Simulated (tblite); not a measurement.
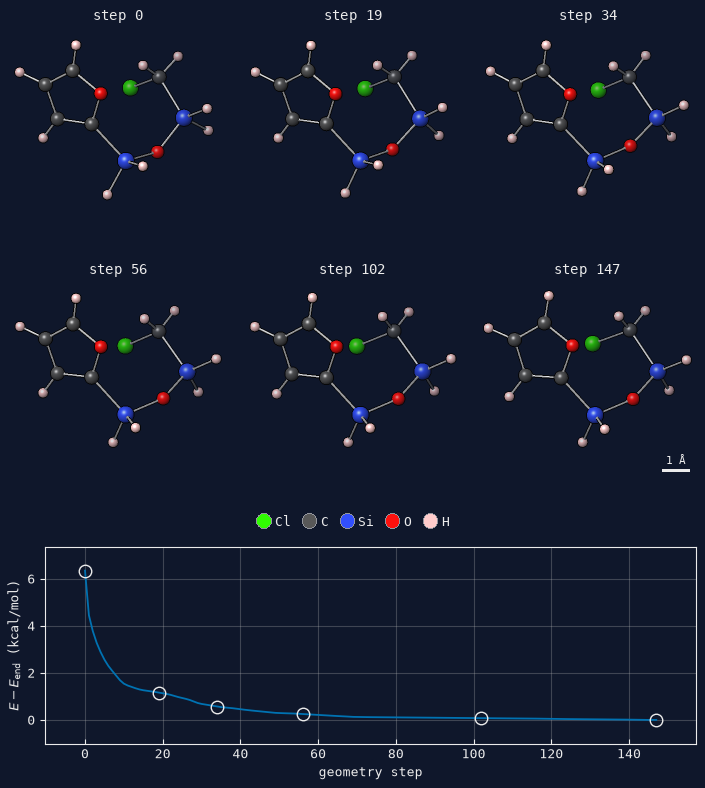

Frames of a relaxation of C5H9ClO2Si2, marked on the history of the run. The picture is a ball-and-stick view, seen at a tilt.

Method: GFN2-xTB geometry optimisation, gas phase in tblite. 

Q: What happens along the run?

A: The largest move after the best rigid fit is that of an H atom, 0.70 Å. By element the largest moves are H 0.70 Å, O 0.62 Å, Cl 0.60 Å, C 0.29 Å, Si 0.18 Å. Among the contacts that change: C–Si 1.859 → 1.912 Å, O–Si 1.661 → 1.614 Å, O–Si 1.665 → 1.631 Å, C–O 1.384 → 1.357 Å. Bond angles that change, for instance: Si–O–Si 138.5° → 154.6°, H–Si–H 105.9° → 115.8°, H–Si–H 108.4° → 114.8°. Among other motions, torsion angles change about O–Si by about 80°, O–Si by about 75°, C–Si by about 35°. Over 147 geometry steps the energy falls by 6.35 kcal/mol. From step 0 to 19: an H atom moves most (0.25 Å), energy −5.18 kcal/mol. From step 19 to 34: an O atom moves most (0.31 Å), energy −0.59 kcal/mol. From step 34 to 56: an O atom moves most (0.24 Å), energy −0.32 kcal/mol. From step 56 to 102: the Cl atom moves most (0.25 Å), energy −0.18 kcal/mol. From step 102 to 147: an H atom moves most (0.27 Å), energy −0.07 kcal/mol.

Timing: the GFN2-xTB geometry optimisation behind this (19 atoms in its input) needed 1.4 s of wall time on one thread of Intel Xeon 6975P-C, with a peak memory of 0.18 GiB. The host was shared with other jobs, which can slow a run.
